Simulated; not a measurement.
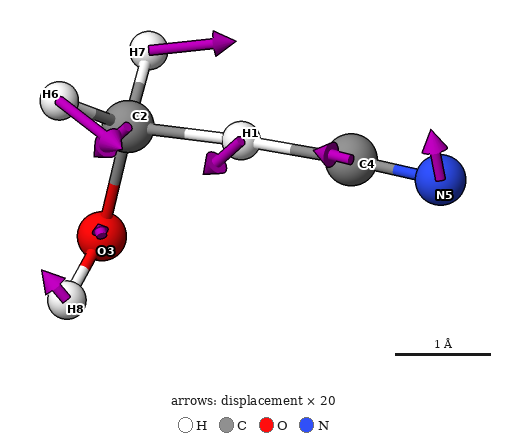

A constrained relaxation of C2H4NO (multiplicity 2). The starting structure is drawn; purple arrows show the displacements, magnified 20 times. The two geometries are superimposed by the best rigid fit.

Style: ball-and-stick. Shown at a tilt.

The reaction that was planned forms H1–C4 and breaks H1–C2 (atoms numbered from 1 in input order).

Level of theory: UKS PBE0-D4/def2-SVP.

Input file:
```yaml
crystal:
  periodic: [false, false, false]
  atoms:
    - {symbol: H, position_ang: [-0.436200, 0.446700, -0.026200]}
    - {symbol: C, position_ang: [0.365300, -0.467600, 0.660100]}
    - {symbol: O, position_ang: [0.699900, -1.510400, -0.171200]}
    - {symbol: C, position_ang: [-1.182100, 1.369700, -0.757600]}
    - {symbol: N, position_ang: [-1.773200, 2.108500, -1.396300]}
    - {symbol: H, position_ang: [1.198100, 0.138300, 1.010500]}
    - {symbol: H, position_ang: [-0.279600, -0.828700, 1.453500]}
    - {symbol: H, position_ang: [1.407900, -1.256700, -0.772900]}
basis:
  gaussian: {orbitals: def2-SVP}
magnetization: {spin_polarized: true, initial_magnetization: 1}
hamiltonian: {xc: pbe0, dispersion: d4}
relax: {f_tol: 0.08, max_steps: 120, escape_saddle: false, constraints: [{distance: [0, 3]}, {distance: [0, 1]}]}
```

Atoms of which element are displaced furthest, and by how much?

Hydrogen: up to 0.061 Å, against 0.034 Å for carbon.

What happened in the run?

H6 moves most after the best rigid fit: 0.061 Å. Largest moves by element: H 0.061 Å, C 0.034 Å, N 0.029 Å, O 0.009 Å. Near-neighbour distances that change, for instance: C2–O3 1.375 → 1.343 Å, C4–N5 1.142 → 1.162 Å, C2–H6 1.088 → 1.102 Å, C2–H7 1.084 → 1.097 Å. Among the angles between lasting bonds that change: H1–C2–H6 103.5° → 99.0°, H1–C2–H7 103.7° → 100.0°, H6–C2–H7 113.9° → 116.3°. The optimiser took 3 steps. The run took about 16 core-seconds on a shared host.
